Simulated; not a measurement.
Si$_{2}$H$_{5}$O: single-point calculation

- system: Si$_{2}$H$_{5}$O, multiplicity 2, SMILES O[SiH][SiH3]
- method: PBE0/def2-TZVP, UKS, dispersion D4

The geometry was optimised with PBE0/def2-SVP.

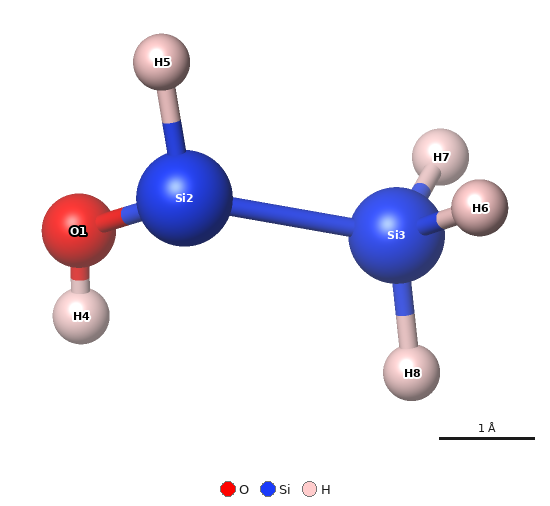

The input geometry (ball-and-stick view, seen at a tilt; atoms are numbered from 1 in the order of the input). Bond lengths as drawn: H–O 0.96 Å, H–Si 1.50 Å, O–Si 1.68 Å and Si–Si 2.35 Å.

Results in brief

| quantity | value |
| --- | --- |
| outcome | converged |
| total energy | −656.929028 hartree |
| SCF energy | −656.924314 hartree |
| dispersion energy | −0.004714 hartree |
| basis functions | 135 |
| ⟨S²⟩ | 0.754 |
| SCF solution under orbital rotations | stable |
| hardware | 1 thread of Arm Neoverse V1, 24 GiB of memory available, shared host |
| wall time | 5.1 s |
| peak memory | 0.29 GiB |

Input file
```yaml
crystal:
  periodic: [false, false, false]
  atoms:
    - {symbol: O, position_ang: [-0.931967, 0.918379, -1.742546]}
    - {symbol: Si, position_ang: [0.084436, 1.139349, -0.427460]}
    - {symbol: Si, position_ang: [0.315080, -0.773494, 0.922891]}
    - {symbol: H, position_ang: [-1.826619, 0.629219, -1.536927]}
    - {symbol: H, position_ang: [1.390214, 1.576262, -1.012939]}
    - {symbol: H, position_ang: [1.198084, -0.424736, 2.079100]}
    - {symbol: H, position_ang: [0.893635, -1.959011, 0.211331]}
    - {symbol: H, position_ang: [-1.030764, -1.162969, 1.450651]}
basis:
  gaussian:
    orbitals: def2-TZVP
magnetization:
  spin_polarized: true
  initial_magnetization: 1
hamiltonian:
  xc: {name: PBE0}
  dispersion: d4
```

Launched with:
```bash
dft run molecule.yaml --threads 1 --pin off --max-ram 3480MiB --events-out events.jsonl --progress --plain --runs-dir runs
```

Log
```
Functional definition: PBE0
  name "PBE0"
  parameter a = 0.25
  parameter kappa = 0.804
  parameter beta = 0.06672455060314922
  exchange = (1 - a)*pbe_x(kappa = kappa, mu = beta*pi^2/3) + a*exact_x
  correlation = pbe_c(beta = beta)
907 factors; their error is unknown
mean field evaluation 1: about -17871.3210 eV, gradient 3.6e1 eV
mean field evaluation 2: about -17857.7674 eV, gradient 6.9e1 eV
mean field evaluation 4: about -17875.7329 eV, gradient 1.8e0 eV
mean field evaluation 8: about -17875.8212 eV, gradient 4.4e-2 eV
mean field evaluation 16: about -17875.8212 eV, gradient 4.1e-5 eV
mean field -17875.82122038 eV, -656.9243131820 hartree, gradient 4.1e-5 eV, S^2 0.754115; 0 other end points of the search recorded, 0 dependent functions left out
reference -17875.82125372 eV, -656.9243144073 hartree; 21, 20 occupied and 114, 115 virtual orbitals, 907 factors
Total energy: -17875.94952940 eV, -656.9290284515 hartree
```
